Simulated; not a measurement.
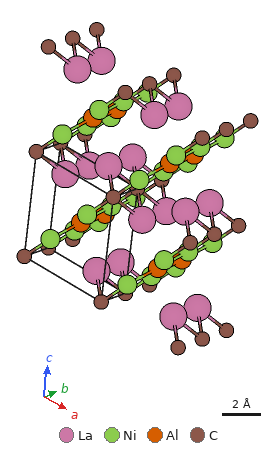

Solid La$_{2}$AlNi$_{2}$C (a generated structure, set up in Immm), before the relaxation. Style: ball-and-stick. Shown: the cell of the calculation, repeated 2 × 2 × 2 with one cell outlined, slightly off an axis.

Method: DFT, PAW plane waves, r2SCAN.

The input:
```yaml
crystal:
  lattice:
    - [-2.085475, 3.04844, 4.531215]
    - [4.170951, 0.0, 0.0]
    - [2.085475, 3.04844, -4.531215]
  atoms:
    - { symbol: La, position: [0.18923, 0.68923, 0.81077] }
    - { symbol: La, position: [0.81077, 0.31077, 0.18923] }
    - { symbol: Ni, position: [0.29332, 0.0, 0.29332] }
    - { symbol: Ni, position: [0.70668, 0.0, 0.70668] }
    - { symbol: Al, position: [0.5, 0.5, 0.5] }
    - { symbol: C, position: [0.0, 0.0, 0.0] }
  symmetry: { tolerance: 0.0003 }
kpoints:
  mp_grid: { grid: [5, 5, 5], shift: [0, 0, 0] }
magnetization:
  spin_polarized: false
scf:
  occupations: { method: fermi_dirac, width: 0.0297 }
hamiltonian:
  pseudopotentials: { kind: paw }
  xc: r2scan
basis:
  ecutwfc: 500
output:
  forces: true
  stress: true
  eigenvalues: true
  write_density: true
  write_potential: true
  elf: true
  volumetric_format: npy
relax:
  max_steps: 40
  cell: {}
```

Launched with:
```bash
dft run input.yaml --threads 1 --pin off --max-ram 2560MiB --backend cpu --events-out ev --progress --plain --runs-dir out
```

What does the optimiser find from here?

Answer. The energy falls by 13.6 meV per cell of the calculation in 3 accepted moves (5 points after the start). Largest force component: 0.18 eV/Å at the start, 0.0012 eV/Å at the end. Pressure: 0.96 GPa at the start and 0.00 GPa at the end. The line search rejected the trial step at point 1 of the run. The SCF was repeated once at an unchanged geometry on a basis and grid sized afresh for the cell, which shifted the energy by 0.5 meV per cell of the calculation at most. The largest moves relative to the cell, 0.032 Å, are those of La1 and La2. La1 goes along [1 1 −1]. Largest moves by element: La 0.032 Å, Ni 0.012 Å. Al and C stay in place. Cell: a = c 5.846 → 5.884 Å (+0.7 %), b 4.171 → 4.142 Å (−0.7 %), α 69.1° → 69.4°, γ 110.9° → 110.6°. Volume +1.0 %. Among the contacts that change: La1–La2 3.430 → 3.525 Å, La1–C6 2.700 → 2.719 Å, La1–Ni3 3.239 → 3.255 Å. The space group stays Immm (No. 71).

Step by step:

```
step  E − E(0), meV/atom  largest force component, eV/Å  pressure, GPa  volume, Å³/atom                      note
   0                0.00                         0.1825           0.96           19.205                          
   1                5.22                         0.4120          -1.42           19.646                  rejected
   2               -2.04                         0.0571           0.03           19.374                          
   3               -2.17                         0.0220           0.02           19.382                          
   4               -2.18                         0.0011           0.00           19.388                          
   5               -2.27                         0.0012           0.00           19.388  same geometry, new basis
```

The structure at the end:

```
CELL_PARAMETERS angstrom
-2.07077 3.07238 4.57116
4.14153 0.00000 0.00000
2.07077 3.07238 -4.57116
ATOMIC_POSITIONS crystal
La 0.19276 0.69276 0.80724
La 0.80724 0.30724 0.19276
Ni 0.29131 0.00000 0.29131
Ni 0.70869 0.00000 0.70869
Al 0.50000 0.50000 0.50000
C 0.00000 0.00000 0.00000
```

The end point in the same view:

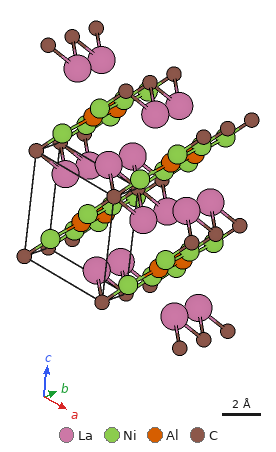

The run behind this (6 atoms in its input) took 3 min of wall time on one thread of Arm Neoverse V1, with a peak memory of 0.76 GiB. The host was shared, so the time is rough. The program was a development build.
